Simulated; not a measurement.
# Heat capacity of BaO from its phonons

BaO, cubic, space group F4̄3m (No. 216), with a = 5.861 Å. The phonons behind the curve were computed with PBEsol from force constants that density-functional perturbation theory gave on 4 × 4 × 4 wavevectors (a plane-wave cutoff of 420 eV and 8 × 8 × 8 k-points), at the computed lattice constants.

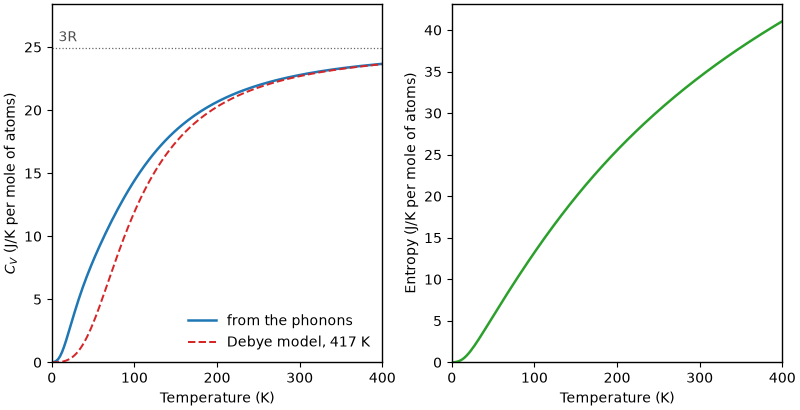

At 300 K the heat capacity is 22.8 J/K per mole of atoms, 91 % of the classical 3R = 24.9. Half of 3R is reached at 83 K and 90 % at 277 K. The highest phonon frequency is 421 cm⁻¹, which corresponds to 606 K: far below that temperature the stiffest modes are hardly excited. The dashed line is a Debye model with 417 K, taken from the second moment of the spectrum. It departs most near 50 K, where it is 4.9 J/K lower than the sum over the computed modes. The vibrational entropy at 300 K is 34.4 J/K per mole of atoms. All of this is harmonic, at constant volume.

This is a hypothetical crystal: its structure was drawn up for calculations, not measured.

Measured cost: 53 s on 4 threads of AMD EPYC 9R14 (Zen 4), shared host (DFPT phonons, PBEsol, BaO, 2 atoms, k-mesh 8×8×8, cutoff 420 eV, q-mesh 4×4×4).
